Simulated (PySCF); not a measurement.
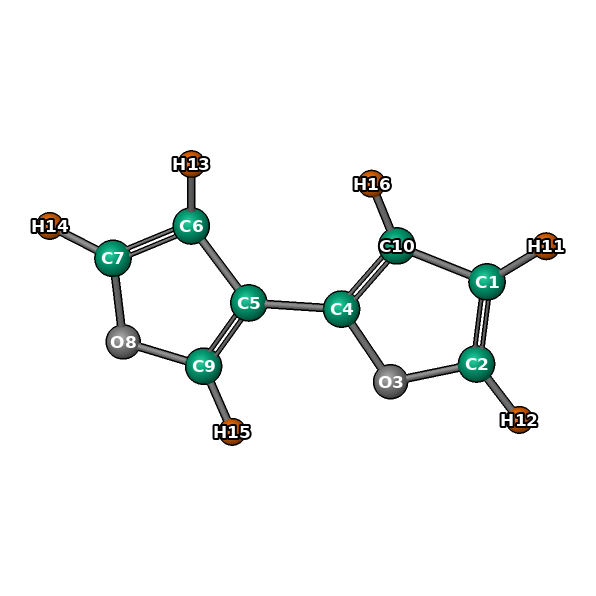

The questions are on isotropic NMR shieldings of the C atoms. Geometry: a frame of a GFN2-xTB molecular-dynamics simulation, not a minimum. Level of theory: GIAO PBE0/pcSseg-1 NMR shielding, non-relativistic, gas phase (PySCF 2.14.0).

Give the isotropic NMR shieldings of the C atoms atom by atom.

| atom | σ (ppm) |
| --- | --- |
| C1 | 65.6 |
| C2 | 42.2 |
| C4 | 29.9 |
| C5 | 60.6 |
| C6 | 70.1 |
| C7 | 31.6 |
| C9 | 46.4 |
| C10 | 66.3 |

Time and hardware: the PBE0/pcSseg-1 NMR shielding run behind this (16 atoms in its input) needed 24 s (wall time) on one thread of Arm Neoverse V2, with a peak memory of 0.87 GiB. The host was shared with other jobs, which can slow a run.
